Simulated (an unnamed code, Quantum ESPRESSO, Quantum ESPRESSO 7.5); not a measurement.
# Band edges of 1T-NiSTe, 1 layer under strain

How do the band edges of 1T-NiSTe, 1 layer move against the vacuum when the sheet is stretched?

Main program and level: Quantum ESPRESSO 7.5; plane-wave DFT, PBE, GBRV ultrasoft pseudopotentials (geometry by the unnamed code with PAW datasets; geometry under PBE).

**1. The starting structure**

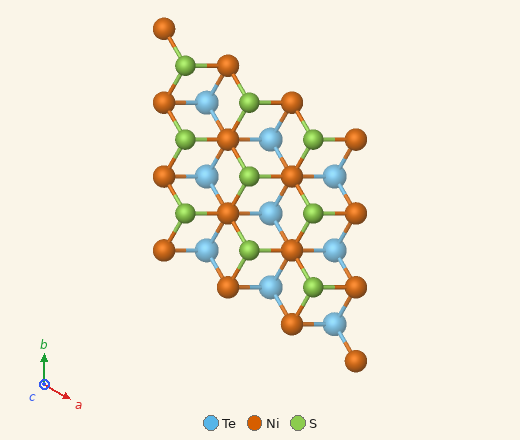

The cell as given, from above (tellurium blue, nickel orange, sulfur green). 3×3×1 cells are drawn. Some periodic images of atoms are drawn too.

The cell holds 3 atoms: 1 Te, 1 Ni and 1 S. Its edges and angles: a = 3.565 Å, b = 3.565 Å, c = 17.341 Å, α = 90.0°, β = 90.0°, γ = 120.0°. It derives from NiSTe. Vacuum lies along c.

This sheet is a model structure: its symmetry is held, and its stability is not tested here.

**2. Geometry from the unnamed code**

A relaxation in the unnamed code fixes the structure of this slab for the runs on it.

input.yaml reads:

```yaml
crystal:
  lattice:
    - [3.565, 0.0, 0.0]
    - [-1.7825, 3.0873805645, 0.0]
    - [0.0, 0.0, 17.3414405519]
  atoms:
    - { symbol: Te, position: [0.6666666667, 0.3333333333, 0.4324900217] }
    - { symbol: Ni, position: [0.0, 0.0, 0.5159325336] }
    - { symbol: S, position: [0.3333333333, 0.6666666667, 0.5675099783] }
kpoints:
  mp_grid: { grid: [12, 12, 1] }
hamiltonian:
  xc: pbe
scf:
  occupations: { method: fermi_dirac, width: 0.05 }
  convergence: { dr2_threshold: 1.0e-08 }
efield:
  axis: 3
  dipole_correction: true
  ramp_position: 0.97
  ramp_width: 0.04
relax:
  f_tol: 0.01
  cell: { fix: [c, alpha, beta] }
output:
  write_potential: true
  write_density: true
  volumetric_format: npy
```

The run is started by

```sh
$ dft run input.yaml --threads 2 --pin off --max-ram 4096MiB --backend cpu --events-out ev --progress --plain --runs-dir out
```

Numbers of over 12 decimals in the logs are rounded to 6 here.

Log:

```text
Warning: relax.cell: scf.convergence.dr2_threshold = 1e-8 eV is looser than the 3e-10 eV advised for a relaxation that steers and ends on the stress (1e-10 eV for each atom of the cell: 3). What an SCF threshold leaves in a stress goes as its square root, and in the free energy as the threshold itself, and one threshold admits the most on a small cell: [figures from the program's tests cut] Set scf.convergence.dr2_threshold to 3e-10 eV or tighter. The threshold is an SCF's pass mark: one that does not reach it within its budget of iterations ends unconverged, or closes short of it on a stop that the run arms, and scf.convergence.dr2_threshold's page says what that costs each kind of run
Engine: dft, aarch64-unknown-linux-gnu
Pseudopotentials: kind: paw
Pseudopotential: Te, paw, valence charge 16, recommended cutoff 420 eV (normal), Te.paw
Pseudopotential: Ni, paw, valence charge 18, recommended cutoff 420 eV (normal), Ni.paw
Pseudopotential: S, paw, valence charge 6, recommended cutoff 420 eV (normal), S.paw
Functional definition: PBE
  parameter kappa = 0.804
  parameter beta = 0.066725
  exchange = pbe_x(kappa = kappa, mu = beta*pi^2/3)
  correlation = pbe_c(beta = beta)
Crystal: 3 atoms, lattice volume = 190.869 Å³
Basis set: ecut = 420 eV, 3675 PW (Γ), exchange–correlation on 48×48×240 points (8 copies of the dense FFT grid, shifted against one another)
Bands: 24, of which v1, the nominal top of the filled ones, is band 20 counted from 1 (19 counted from 0)
Symmetry: 6 space group operations
Space group: P3m1 (ITA 156), of the structure as read, at distance tolerance 5.8e-5 Å
k-points: 19 of 144 (time reversal used)
Non-local potential: Te, projectors of the file, l = 0: 2, l = 1: 2, l = 2: 2, l = 3: 2
Non-local potential: Ni, projectors of the file, l = 0: 3, l = 1: 2, l = 2: 3, l = 3: 1
Non-local potential: S, projectors of the file, l = 0: 2, l = 1: 2, l = 2: 2
PAW form: soft (Blöchl's): semilocal exchange-correlation on the pseudo side does not see the compensation charge
PAW one-centre angular grid: Te, 590 points (default); XC on 64 Gauss nodes
PAW one-centre angular grid: Ni, 590 points (default); XC on 64 Gauss nodes
PAW one-centre angular grid: S, 110 points (default); XC on 64 Gauss nodes
Initial density: superposition of atomic densities (neutral atoms: chi_scale 0, normalization atom), corrected by the library's trained network
Initial wavefunctions: pseudopotential atomic-orbital guess
Functional: x = pbe(κ = 0.804, μ = 0.219515), c = pbe(β = 0.066725)
SCF iter   1: F=—  HF=-13722.029345 eV  |F-HF|=—  |Δ(HF+E_count)|=         —  Δρ=2.95e-3  dr2=7.72e-2  ethr=1.77e-3  p=-0.096 e·Å  D=-9.08e-2 V/Å  ΔV_dip=1.57 eV  dr2_dipole=2.00e-2  V_vac-E_F(+/−)=5.71/4.14 eV  ⟨swp⟩=8.8  Hψ=2580  notcnv=0
efield: sawtooth ramp at fractional position 0.9700 (set: `efield.ramp_position`, or a place that a band, a saddle search or an elastic batch's reference lends), width 0.0400; the density the first Hamiltonian is built on has a dipole p = -0.096 e·Å; the dipole correction subtracts the counter field D = -9.08e-2 V/Å, which shifts the + side's vacuum level by +1.57 eV against the − side's; the planar-averaged density in the ramp window peaks in size at 5.1e-5 e/Å³
preconditioner: auto → LDOS  [metal: Δε(μ)=0.059 eV  Ē_g=7.804 eV  σ=0.050 eV  W_gap=0.28  n_scr=28 (ndim 8)  ℏωp=12.6 eV  f_vac=0.661  D(μ)=2.68/eV (n_scr^D=8)  β→1.0]
SCF iter   2: F=—  HF=-13722.025828 eV  |F-HF|=—  |Δ(HF+E_count)|=   3.52e-3  Δρ=1.31e-3  dr2=7.50e-3  ethr=1.93e-4  p=-0.091 e·Å  D=-8.60e-2 V/Å  ΔV_dip=1.49 eV  dr2_dipole=1.21e-3  V_vac-E_F(+/−)=5.62/4.12 eV  ⟨swp⟩=3.3  Hψ=810  notcnv=0
SCF iter   3: F=—  HF=-13722.026327 eV  |F-HF|=—  |Δ(HF+E_count)|=   5.00e-4  Δρ=2.29e-3  dr2=9.57e-3  ethr=1.87e-5  p=-0.087 e·Å  D=-8.21e-2 V/Å  ΔV_dip=1.42 eV  dr2_dipole=8.34e-4  V_vac-E_F(+/−)=5.57/4.14 eV  ⟨swp⟩=2.5  Hψ=865  notcnv=0
SCF iter   4: F=—  HF=-13722.024463 eV  |F-HF|=—  |Δ(HF+E_count)|=   1.86e-3  Δρ=6.60e-4  dr2=9.52e-4  ethr=1.87e-5  p=-0.085 e·Å  D=-8.01e-2 V/Å  ΔV_dip=1.39 eV  dr2_dipole=1.92e-4  V_vac-E_F(+/−)=5.55/4.16 eV  ⟨swp⟩=2.0  Hψ=812  notcnv=0
SCF iter   5: F=—  HF=-13722.024568 eV  |F-HF|=—  |Δ(HF+E_count)|=   1.05e-4  Δρ=5.02e-4  dr2=3.19e-4  ethr=2.38e-6  p=-0.083 e·Å  D=-7.85e-2 V/Å  ΔV_dip=1.36 eV  dr2_dipole=2.32e-6  V_vac-E_F(+/−)=5.54/4.18 eV  ⟨swp⟩=2.3  Hψ=659  notcnv=0
SCF iter   6: F=—  HF=-13722.024534 eV  |F-HF|=—  |Δ(HF+E_count)|=   3.33e-5  Δρ=6.97e-5  dr2=7.95e-6  ethr=7.97e-7  p=-0.082 e·Å  D=-7.79e-2 V/Å  ΔV_dip=1.35 eV  dr2_dipole=2.62e-7  V_vac-E_F(+/−)=5.54/4.19 eV  ⟨swp⟩=2.3  Hψ=630  notcnv=0
SCF iter   7: F=—  HF=-13722.024586 eV  |F-HF|=—  |Δ(HF+E_count)|=   5.12e-5  Δρ=3.12e-5  dr2=1.42e-6  ethr=1.99e-8  p=-0.082 e·Å  D=-7.76e-2 V/Å  ΔV_dip=1.35 eV  dr2_dipole=2.98e-8  V_vac-E_F(+/−)=5.54/4.19 eV  ⟨swp⟩=2.0  Hψ=698  notcnv=0
SCF iter   8: F=—  HF=-13722.024586 eV  |F-HF|=—  |Δ(HF+E_count)|=   4.27e-7  Δρ=9.63e-6  dr2=1.39e-7  ethr=3.54e-9  p=-0.082 e·Å  D=-7.75e-2 V/Å  ΔV_dip=1.34 eV  dr2_dipole=3.58e-10  V_vac-E_F(+/−)=5.54/4.19 eV  ⟨swp⟩=2.1  Hψ=750  notcnv=0
SCF iter   9: F=—  HF=-13722.024586 eV  |F-HF|=—  |Δ(HF+E_count)|=   2.68e-8  Δρ=6.47e-6  dr2=5.65e-8  ethr=3.46e-10  p=-0.082 e·Å  D=-7.75e-2 V/Å  ΔV_dip=1.34 eV  dr2_dipole=1.38e-9  V_vac-E_F(+/−)=5.54/4.19 eV  ⟨swp⟩=2.5  Hψ=775  notcnv=0
SCF iter  10: F=-13722.024586 eV  HF=-13722.024586 eV  |F-HF|=7.41e-9  |Δ(HF+E_count)|=   1.43e-8  Δρ=2.12e-6  dr2=6.61e-9  ethr=2.50e-11  p=-0.082 e·Å  D=-7.75e-2 V/Å  ΔV_dip=1.34 eV  dr2_dipole=1.77e-11  V_vac-E_F(+/−)=5.54/4.19 eV  ⟨swp⟩=7.9  Hψ=3126  notcnv=0
SCF 1 converged in 10 iterations: F = -13722.024586 eV  dr2 = 6.61e-9
  greatest PAW one-centre occupation: 1.000 electrons in one spin orbital (limit 2), on the Ni atom at site 1 (counted from 0), in its partial waves of l = 1
relax step   1: F+E_penalty+E_count = -13722.02458618 eV  Δ(F+E_penalty+E_count) = +0.000e0 eV  max|allowed force component| = 1.186e0 eV/Å  Δτ_max = 0.0000 Å  P = +1.588 GPa  Ω = 190.869 Å³  fix = [c, alpha, beta]  reactions: c +1.672 GPa  (10 SCF iters, accepted)
Crystal: 3 atoms, lattice volume = 188.633 Å³
Basis set: ecut = 420 eV, 3663 PW (Γ), exchange–correlation on 48×48×240 points (8 copies of the dense FFT grid, shifted against one another)
Initial density: handed on by an earlier stage of this run
Initial wavefunctions: those handed on with the density
iter 1 solved again at ethr=1.22e-4 eV; its pass at ethr=3.10e-3 eV (dr2=4.89e-2 eV) is discarded
[...]
SCF 3 converged in 7 iterations: F = -13722.139343 eV  dr2 = 8.04e-9
relax step   3: F+E_penalty+E_count = -13722.13934335 eV  Δ(F+E_penalty+E_count) = -9.008e-3 eV  max|allowed force component| = 9.569e-2 eV/Å  Δτ_max = 0.0390 Å  P = -0.018 GPa  Ω = 186.117 Å³  energy of the carried Pulay correction = +2.706e-4 eV  fix = [c, alpha, beta]  reactions: c -0.055 GPa  (7 SCF iters, accepted)
[...]
relax step   4: F+E_penalty+E_count = -13722.13993396 eV  Δ(F+E_penalty+E_count) = -5.906e-4 eV  max|allowed force component| = 4.185e-2 eV/Å  Δτ_max = 0.0051 Å  P = +0.023 GPa  Ω = 186.183 Å³  energy of the carried Pulay correction = +2.668e-4 eV  fix = [c, alpha, beta]  reactions: c -0.027 GPa  (7 SCF iters, accepted)
[...]
relax step   5: F+E_penalty+E_count = -13722.14042228 eV  Δ(F+E_penalty+E_count) = -4.883e-4 eV  max|allowed force component| = 7.845e-3 eV/Å  Δτ_max = 0.0118 Å  P = +0.049 GPa  Ω = 187.045 Å³  energy of the carried Pulay correction = +2.172e-4 eV  fix = [c, alpha, beta]  reactions: c +0.014 GPa  (7 SCF iters, accepted)
[...]
relax step   6: F+E_penalty+E_count = -13722.14053954 eV  Δ(F+E_penalty+E_count) = -1.173e-4 eV  max|allowed force component| = 3.411e-3 eV/Å  Δτ_max = 0.0084 Å  P = -0.008 GPa  Ω = 188.184 Å³  energy of the carried Pulay correction = +1.520e-4 eV  fix = [c, alpha, beta]  reactions: c -0.004 GPa  (7 SCF iters, accepted)
Initial wavefunctions: pseudopotential atomic-orbital guess (no wavefunctions were taken with the density)
iter 1 solved again at ethr=3.50e-6 eV; its pass at ethr=3.10e-3 eV (dr2=1.40e-3 eV) is discarded
SCF iter   1: F=—  HF=-13722.140350 eV  |F-HF|=—  |Δ(HF+E_count)|=         —  Δρ=7.79e-6  dr2=3.50e-8  ethr=3.50e-6  p=-0.088 e·Å  D=-8.50e-2 V/Å  ΔV_dip=1.47 eV  dr2_dipole=3.50e-10  V_vac-E_F(+/−)=5.86/4.38 eV  ⟨swp⟩=3.1  Hψ=3658  notcnv=0
efield: sawtooth ramp at fractional position 0.9700 (set: `efield.ramp_position`, or a place that a band, a saddle search or an elastic batch's reference lends), width 0.0400; the density the first Hamiltonian is built on has a dipole p = -0.088 e·Å; the dipole correction subtracts the counter field D = -8.50e-2 V/Å, which shifts the + side's vacuum level by +1.47 eV against the − side's; the planar-averaged density in the ramp window peaks in size at 1.8e-5 e/Å³
eigensolver tolerance schedule: the retry pair's looser diagonalisation over-reported the residual by 40015.35 of it (diagonalisation noise at an unbounded share of the residual, at the tolerance the schedule requests for it); recorded, not acted on — ethr = c·dr2/N_el stays at c = 1.0e-1
preconditioner: auto → LDOS  [metal: Δε(μ)=0.015 eV  Ē_g=7.639 eV  σ=0.050 eV  W_gap=0.07  n_scr=28 (ndim 8)  ℏωp=12.7 eV  f_vac=0.647  D(μ)=2.12/eV (n_scr^D=6)  β→1.0]
SCF iter   2: F=—  HF=-13722.140394 eV  |F-HF|=—  |Δ(HF+E_count)|=   4.37e-5  Δρ=3.90e-5  dr2=1.99e-6  ethr=8.75e-11  p=-0.088 e·Å  D=-8.50e-2 V/Å  ΔV_dip=1.47 eV  dr2_dipole=1.59e-9  V_vac-E_F(+/−)=5.86/4.38 eV  ⟨swp⟩=4.5  Hψ=1449  notcnv=0
SCF iter   3: F=—  HF=-13722.140393 eV  |F-HF|=—  |Δ(HF+E_count)|=   4.18e-7  Δρ=1.14e-5  dr2=2.27e-7  ethr=8.75e-11  p=-0.088 e·Å  D=-8.50e-2 V/Å  ΔV_dip=1.47 eV  dr2_dipole=1.17e-10  V_vac-E_F(+/−)=5.86/4.38 eV  ⟨swp⟩=2.1  Hψ=846  notcnv=0
SCF iter   4: F=—  HF=-13722.140394 eV  |F-HF|=—  |Δ(HF+E_count)|=   2.11e-7  Δρ=9.34e-6  dr2=1.08e-7  ethr=8.75e-11  p=-0.088 e·Å  D=-8.50e-2 V/Å  ΔV_dip=1.47 eV  dr2_dipole=2.96e-11  V_vac-E_F(+/−)=5.86/4.38 eV  ⟨swp⟩=2.0  Hψ=760  notcnv=0
SCF iter   5: F=-13722.140394 eV  HF=-13722.140394 eV  |F-HF|=3.04e-8  |Δ(HF+E_count)|=   3.06e-9  Δρ=9.98e-7  dr2=2.32e-9  ethr=2.50e-11  p=-0.088 e·Å  D=-8.50e-2 V/Å  ΔV_dip=1.47 eV  dr2_dipole=3.94e-11  V_vac-E_F(+/−)=5.86/4.38 eV  ⟨swp⟩=10.1  Hψ=3669  notcnv=0
SCF 7 converged in 5 iterations: F = -13722.140394 eV  dr2 = 2.32e-9
relax step   7: F+E_penalty+E_count = -13722.14039370 eV  Δ(F+E_penalty+E_count) = +1.458e-4 eV  max|allowed force component| = 3.382e-3 eV/Å  Δτ_max = 0.0000 Å  P = -0.009 GPa  Ω = 188.184 Å³  fix = [c, alpha, beta]  reactions: c -0.004 GPa  stress off target by 1.07e-2 GPa on what of the cell is left free  SCF on the basis re-selected at this cell (its energy is not comparable with the rows above)  (5 SCF iters)
basis re-selected at this cell: Δ(F+E_penalty+E_count) = +1.458e-4 eV, ΔP = -0.000 GPa vs the last step (what re-selecting the basis moved, of the pressure what is left beyond the Pulay correction that the steps carried, after the strain that the cell walked since its last selection, with what the two solves' SCF thresholds leave and, on support functions, any second-order correction that the steps lacked; it is no m [...]
WARN: The input density's exchange-correlation potential varies sharply where the density is thin. Do not read a vacuum level from v_tot or v_xc, or from such a field of the output density. On a cell that repeats whose density bears no net charge and no dipole along the vacuum's axis use v_es (v_loc + v_h of the components); under efield.dipole_correction with no amplitude use v_es + v_field, which holds any external [...]
SCF converged after 5 iterations
Free energy (F): -13722.140394 eV
Harris-Foulkes:  -13722.140394 eV  (|F-HF|=3.04e-8)
Internal energy: -13722.123357 eV  (E = F + TS)
E sigma→0 (E₀):  -13722.131876 eV
Entropy (-TS):   -0.017036 eV (-5.679 meV/atom)
Fermi energy:    -0.125536 eV
Dipole field:    D = -0.084974 V/Å  (p = -0.088371 e·Å, saw-weighted, corrected)
Work function:   Φ+ = 5.8563 eV   Φ− = 4.3827 eV
Levels:          The Fermi level and band energies are counted from a zero that moves with the ramp; work functions are not
--- Per-component energies (eV) ---
  E_band       = -1069.478969
  E_kinetic    = 568.635776
  E_local      = -29599.086283  (includes V_loc(G=0)·N_el)
  E_nonlocal   = 353.214601
  E_hartree    = 14408.617923
  E_xc         = -305.494488
  E_vxc        = -299.990256  (∫ρ·V_xc dr)
  E_paw        = -6891.946958  (= ΣΔE_a)
  E_vpaw       = -909.394206  (= ΣTr[D̂ρ^β])
  E_aug_tail   = 0.000306  (compensation charges beyond the density's cutoff)
  E_efield     = 0.003755  (sawtooth field / dipole correction)
  E_vefield    = -0.101306  (∫n·V_field dr)
  E_ewald      = 7743.932011
  E_smearing   = -0.017036  (= −TS)
  E_closure    = 0.000000  (closes the sum)
  Σ components = -13722.140394   (vs F -13722.140394, Δ=0.00e0)
--- Forces (eV/Å), atoms counted from 1 ---
  atom   1  Te     0.00000000     0.00000000     0.00339746
  atom   2  Ni     0.00000000    -0.00000000    -0.00319763
  atom   3  S      0.00000000     0.00000000    -0.00015478
  max |Σ_I F_I| component: 4.51e-5 eV/Å
--- Stress (GPa, compression-positive) ---
       -0.010652       0.000000      -0.000000
        0.000000      -0.010652      -0.000000
        0.000000      -0.000000      -0.004273
  P = ⅓ Tr σ = -0.0085 GPa (-0.085 kbar)
--- Band table (eV; the first three rows and the last of 19) ---
  k-point 0: bands = [... 16 lower, -2.1422, -0.6027, 0.1864, 0.1864, 1.9760, 1.9760, 3.6228, 4.9725]
  k-point 1: bands = [... 16 lower, -2.1127, -0.6331, -0.1266, 0.0655, 1.4512, 1.8854, 3.7519, 5.2033]
  k-point 2: bands = [... 16 lower, -2.1200, -1.0955, -0.2961, -0.2734, 0.5306, 1.7041, 4.0854, 5.5261]
  k-point 18: bands = [... 16 lower, -2.8502, -2.0632, -1.8126, -1.4533, -0.2474, 0.9766, 4.8799, 6.4911]
--- Relaxed structure (6 steps of the walk, 6 accepted, 1 SCFs on fresh bases) ---
  F+E_penalty+E_count = -13722.14039370 eV   max|allowed force component| = 3.382e-3 eV/Å   (the final SCF, on the basis selected at the relaxed cell)
  cell:  # Å, volume = 188.1844 Å³
    - [3.539842, 0, 0]
    - [-1.769921, 3.065593, 0]
    - [0, 0, 17.3414405519]
  atoms:
    - { symbol: Te, position: [0.666667, 0.333333, 0.426522] }
    - { symbol: Ni, position: [-1.3432359404312507e-18, 0, 0.513779] }
    - { symbol: S, position: [0.333333, 0.666667, 0.575632] }
```

Elapsed: 23 s, on 2 threads of Arm Neoverse V2, shared host; peak memory 0.45 GiB; 45 s of CPU time.

Relaxation path:

```tsv
step	energy less that of the first step (eV)	largest force component (eV/Å)	pressure (GPa)	volume (Å³)
1	0.0000	1.1858	1.59	190.87
2	-0.1057	0.3574	0.06	188.63
3	-0.1148	0.0957	-0.02	186.12
4	-0.1153	0.0418	0.02	186.18
5	-0.1158	0.0078	0.05	187.04
6	-0.1160	0.0034	-0.01	188.18
7*	-0.1158	0.0034	-0.01	188.18
```

Relaxation steps marked * repeat the geometry before them on a plane-wave basis chosen anew for their cell, so energy and pressure can jump there.

Forces are held to the 6 operations that the run works with; a distortion that breaks them can't arise in this run.

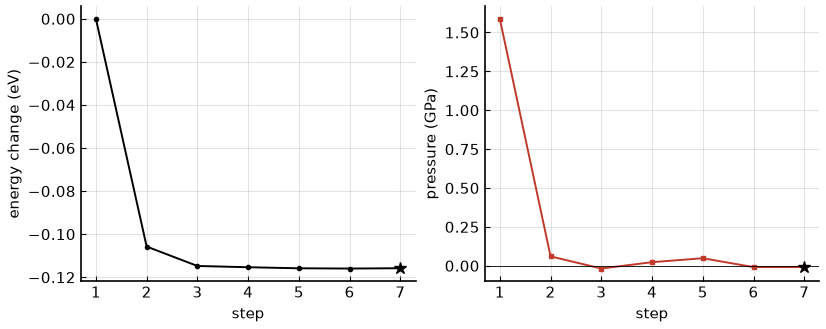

Energy and pressure along the relaxation. Stars mark steps on a basis chosen anew.

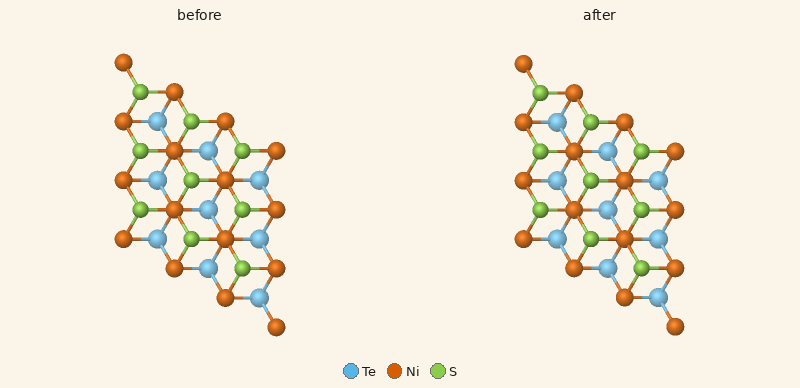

The structure before and after the relaxation, drawn at the same scale.

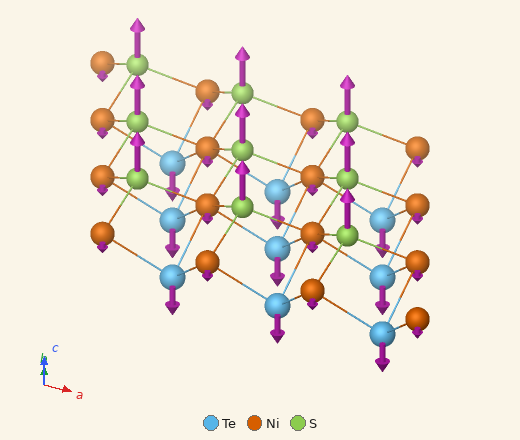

Displacements in the relaxation, exaggerated, measured against the changing cell; the longest in the cell stands for 0.14 Å. 3×3×1 cells are drawn. Some periodic images of atoms are drawn too.

```tsv
cell as run	before	after	change
a (Å)	3.565	3.540	-0.7 %
b (Å)	3.565	3.540	-0.7 %
```

The atoms that moved most (Å, along periodic axes as changes of fractional coordinates times the final cell, across vacuum about the mean position):

```tsv
atom	dx	dy	dz	length
S3	0.000	0.000	0.141	0.141
Te1	0.000	0.000	-0.103	0.103
Ni2	0.000	0.000	-0.037	0.037
```

The relaxed structure:

```xyz
3
Lattice="3.5398 0.0000 0.0000 -1.7699 3.0656 0.0000 0.0000 0.0000 17.3414" Properties=species:S:1:pos:R:3
Te    1.7699    1.0219    7.3965
Ni    0.0000    0.0000    8.9097
S     0.0000    2.0437    9.9823
```

Read from the output:

```
free energy                     : -13722.1404 eV
energy at zero smearing         : -13722.1319 eV
smearing term TS                : 0.01704 eV
Fermi energy                    : -0.1255 eV
symmetry operations             : 6
work function of the upper face : 5.856 eV
work function of the lower face : 4.383 eV
dipole along the normal         : -0.08837 e·Å
```

(Part 1 of 2 ends here.)

[Logs are printed without paths, hosts, clocks, repeated set-up lines and the standing remarks that a program may print on its own settings, such as how far it seeks lower states.]

[Hosts, paths, dates, database ids (printed as entryN), source tags and the programs' standing remarks are cut or masked in the printed files.]

[Maps of the electrostatic potential energy from the unnamed code leave out the sawtooth potential of an applied field or a dipole correction, so their vacuum need not be flat; planar profiles and work functions include it.]
